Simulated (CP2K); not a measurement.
# B2SiNH5 (SMILES B1NB[SiH2]1): GFN2-xTB

Aim: the energy difference between two shapes of B2SiNH5 at GFN2-xTB, from 2 runs. 

The results are computed with CP2K 2026.2.

5 further runs of the same task are left out: 1 that didn't finish, 4 set aside as unsound or not needed.

## Step 1: The molecule

B2SiNH5 has 9 atoms, charge 0, and is taken as a singlet. As SMILES, `B1NB[SiH2]1`. The coordinates come from a GFN2-xTB relaxation.

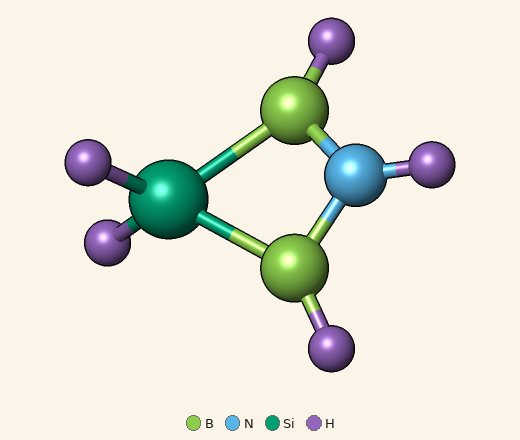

Viewed from a chosen angle; boron green, nitrogen blue, silicon teal, hydrogen purple.

## Step 2: Energy and forces at GFN2-xTB

Input file molecule.xyz:

```xyz
9

B     -0.814080     0.681950    -0.489850
N      0.529030     1.063100    -0.229930
B      1.146220    -0.148320     0.180350
Si    -0.593570    -1.047060     0.436380
H     -1.518680     1.314410    -1.182560
H      0.984440     1.932100    -0.486140
H      2.307000    -0.305840     0.127090
H     -0.935690    -2.347690    -0.172390
H     -1.104660    -1.142640     1.817060
```

Input file mol.inp:

```
&GLOBAL
    PROJECT_NAME mol
    RUN_TYPE ENERGY_FORCE
    PRINT_LEVEL MEDIUM
&END GLOBAL

&FORCE_EVAL
    METHOD Quickstep
    &DFT
        &QS
            METHOD XTB
            EPS_DEFAULT 1.0E-10
            &XTB
                GFN_TYPE TBLITE
                &TBLITE
                    METHOD GFN2
                &END TBLITE
                CHECK_ATOMIC_CHARGES F
            &END XTB
        &END QS
        &POISSON
            PERIODIC NONE
            POISSON_SOLVER ANALYTIC
        &END POISSON
        &SCF
            SCF_GUESS ATOMIC
            EPS_SCF 1.0E-06
            MAX_SCF 150
            ADDED_MOS 4
            &DIAGONALIZATION
                ALGORITHM STANDARD
            &END DIAGONALIZATION
            &MIXING
                METHOD DIRECT_P_MIXING
                ALPHA 0.4
            &END MIXING
            &SMEAR ON
                METHOD FERMI_DIRAC
                ELECTRONIC_TEMPERATURE [K] 300
            &END SMEAR
        &END SCF
        &PRINT
            &MOMENTS
                PERIODIC F
                REFERENCE COM
                MAX_MOMENT 1
            &END MOMENTS
            &MO ON
                ENERGIES T
                OCCUPATION_NUMBERS T
                NDIGITS 6
                &EACH
                    QS_SCF 0
                &END EACH
                ADD_LAST NUMERIC
            &END MO
            &HIRSHFELD OFF
            &END HIRSHFELD
        &END PRINT
    &END DFT
    &SUBSYS
        &CELL
            ABC 13.8 14.3 13
            PERIODIC NONE
        &END CELL
        &TOPOLOGY
            COORD_FILE_NAME molecule.xyz
            COORD_FILE_FORMAT XYZ
            &CENTER_COORDINATES
            &END CENTER_COORDINATES
        &END TOPOLOGY
    &END SUBSYS
    &PRINT
        &FORCES ON
        &END FORCES
    &END PRINT
&END FORCE_EVAL
```

On the command line:

```console
OMP_NUM_THREADS=1 cp2k.psmp -i mol.inp -o mol.out
```

The log of the run:

```text
CP2K| version string:                                       CP2K version 2026.2
[...]
 GLOBAL| Method name                                                        CP2K
[...]
 GLOBAL| Run type                                                   ENERGY_FORCE
[...]
                             - Atoms:                                          9
[...]
                             - Spherical basis functions:                     26
[...]
 Number of electrons:                                                         20
[...]
  *** SCF run converged in    15 steps ***
[...]
  Fermi energy:                                                -0.26858099442348
[...]
 TB_DIPOLE| Moment [Debye]          0.09842665       0.23939921       0.00817852
 TB_DIPOLE| Derivative [a.u.]       0.00000000       0.00000000       0.00000000
[...]
 ENERGY| Total FORCE_EVAL ( QS ) energy [hartree]             -9.653129938653937
 FORCES| Atomic forces [hartree/bohr]
 FORCES|   Atom     x               y               z               |f|
 FORCES|      1  2.18084047E-04  2.02434238E-04 -1.07559241E-04   3.16400478E-04
 FORCES|      2  9.03428182E-05  2.09335381E-04 -5.99622816E-05   2.35751144E-04
 FORCES|      3 -3.69025576E-04  2.26457499E-04 -7.84701625E-05   4.40023228E-04
 FORCES|      4  1.19945439E-04 -9.20676543E-05  2.01494739E-04   2.51919613E-04
 FORCES|      5 -9.07033511E-05 -2.27257946E-05  1.08889350E-04   1.43528569E-04
 FORCES|      6 -1.51876734E-04 -4.03489043E-04  5.45851978E-06   4.31160927E-04
 FORCES|      7  1.92602607E-04 -8.77342527E-05  9.28616096E-05   2.31119756E-04
 FORCES|      8 -7.65053109E-06 -4.95969840E-05 -1.08403939E-04   1.19456291E-04
 FORCES|      9 -1.71871822E-06  1.73866092E-05 -5.43085944E-05   5.70497291E-05
 FORCES| Sum     8.34496860E-17 -8.53809211E-19 -9.98821251E-18
 FORCES| Total atomic force                                       8.40496488E-17
[...]
```

Run time: 0.26 s. Hardware: 1 thread of Arm Neoverse V1, shared host.

## Step 3: The distorted shape

Input file molecule.xyz:

```xyz
9

B     -0.891313     0.678913    -0.425395
N      0.534900     1.065418     0.027439
B      1.189478    -0.254859     0.381094
Si    -0.664102    -1.083117     0.375785
H     -1.569472     1.363744    -1.056810
H      0.882279     1.890617    -0.367049
H      2.412497    -0.360603     0.200882
H     -0.797247    -2.321207    -0.256824
H     -1.000124    -1.162358     1.722722
```

Input file mol.inp:

```
&GLOBAL
  PROJECT mol
  RUN_TYPE ENERGY_FORCE
  PRINT_LEVEL MEDIUM
&END GLOBAL

&FORCE_EVAL
  METHOD QUICKSTEP
  &DFT
    ! Quickstep
    &QS
      METHOD XTB
      EPS_DEFAULT 1.0E-10
      &XTB
        GFN_TYPE TBLITE
        &TBLITE
          METHOD GFN2
        &END TBLITE
        CHECK_ATOMIC_CHARGES F
      &END XTB
    &END QS
    &POISSON
      PERIODIC NONE
      POISSON_SOLVER ANALYTIC
    &END POISSON
    ! SCF settings
    &SCF
      SCF_GUESS ATOMIC
      EPS_SCF 1.0E-06
      MAX_SCF 150
      ADDED_MOS 4
      &DIAGONALIZATION
        ALGORITHM STANDARD
      &END DIAGONALIZATION
      &MIXING
        METHOD DIRECT_P_MIXING
        ALPHA 0.4
      &END MIXING
      &SMEAR ON
        METHOD FERMI_DIRAC
        ELECTRONIC_TEMPERATURE [K] 300
      &END SMEAR
    &END SCF
    &PRINT
      &MOMENTS
        PERIODIC F
        REFERENCE COM
        MAX_MOMENT 1
      &END MOMENTS
      &MO ON
        ENERGIES T
        OCCUPATION_NUMBERS T
        NDIGITS 6
        &EACH
          QS_SCF 0
        &END EACH
        ADD_LAST NUMERIC
      &END MO
      &HIRSHFELD OFF
      &END HIRSHFELD
    &END PRINT
  &END DFT
  ! atoms, cell and kinds
  &SUBSYS
    &CELL
      ABC 14 14.2 12.8
      PERIODIC NONE
    &END CELL
    &TOPOLOGY
      COORD_FILE_NAME molecule.xyz
      COORD_FILE_FORMAT XYZ
      &CENTER_COORDINATES
      &END CENTER_COORDINATES
    &END TOPOLOGY
  &END SUBSYS
  &PRINT
    &FORCES ON
    &END FORCES
  &END PRINT
&END FORCE_EVAL
```

On the command line:

```console
OMP_NUM_THREADS=1 cp2k.psmp -i mol.inp > mol.out 2>&1
```

The log of the run:

```text
CP2K| version string:                                       CP2K version 2026.2
[...]
 GLOBAL| Method name                                                        CP2K
[...]
 GLOBAL| Run type                                                   ENERGY_FORCE
[...]
                             - Atoms:                                          9
[...]
                             - Spherical basis functions:                     26
[...]
 Number of electrons:                                                         20
[...]
  *** SCF run converged in    17 steps ***
[...]
  Fermi energy:                                                -0.27659331981579
[...]
 TB_DIPOLE| Moment [Debye]         -0.71884250      -0.38496279      -0.08754498
 TB_DIPOLE| Derivative [a.u.]       0.00000000       0.00000000       0.00000000
[...]
 ENERGY| Total FORCE_EVAL ( QS ) energy [hartree]             -9.621948366744840
 FORCES| Atomic forces [hartree/bohr]
 FORCES|   Atom     x               y               z               |f|
 FORCES|      1  5.75622075E-02  1.74983783E-03  2.73240254E-02   6.37422312E-02
 FORCES|      2 -4.99313607E-02 -6.48398424E-02 -1.30861839E-02   8.28769821E-02
 FORCES|      3 -8.90755533E-03  4.12774108E-02 -2.76802322E-02   5.04912313E-02
 FORCES|      4  3.15916661E-02  2.75264320E-02 -1.13406820E-02   4.34090877E-02
 FORCES|      5 -1.10535256E-03  5.19752321E-03 -4.33840203E-03   6.85986763E-03
 FORCES|      6  2.16914975E-02  2.47446387E-02 -3.89623815E-04   3.29085098E-02
 FORCES|      7 -2.55236383E-02  1.16300340E-03  7.64182489E-03   2.66684491E-02
 FORCES|      8 -8.26500083E-03 -3.03742833E-02 -1.44886972E-02   3.46529894E-02
 FORCES|      9 -1.71124634E-02 -6.44472018E-03  3.63579708E-02   4.06973324E-02
 FORCES| Sum    -6.93889390E-18  1.10154941E-16 -4.85722573E-17
 FORCES| Total atomic force                                       1.20588239E-16
[...]
```

It took 0.26 s on 1 thread of Arm Neoverse V1, shared host.

## Step 4: Outcome

At GFN2-xTB:

| quantity | value |
| --- | --- |
| first shape: total energy | -9.65313 Eh |
| first shape: dipole moment (from atomic charges alone) | 0.26 D |
| first shape: HOMO energy | -8.97 eV |
| first shape: LUMO energy | -6.41 eV |
| first shape: HOMO–LUMO gap | 2.56 eV |
| first shape: largest force on an atom | 0.023 eV/Å |
| distorted shape: total energy | -9.62195 Eh |
| distorted shape: dipole moment (from atomic charges alone) | 0.82 D |
| distorted shape: HOMO energy | -9.13 eV |
| distorted shape: LUMO energy | -6.63 eV |
| distorted shape: HOMO–LUMO gap | 2.50 eV |
| distorted shape: largest force on an atom | 4.262 eV/Å |
| energy change with the atoms displaced | 0.848 eV |

**Reading.** With the atoms displaced the energy rises by 0.85 eV (81.9 kJ/mol). The dipole (first shape) comes from point charges on the atoms alone, without atomic dipoles, so it is partial. The dipole (distorted shape) comes from point charges on the atoms alone, without atomic dipoles, so it is partial.
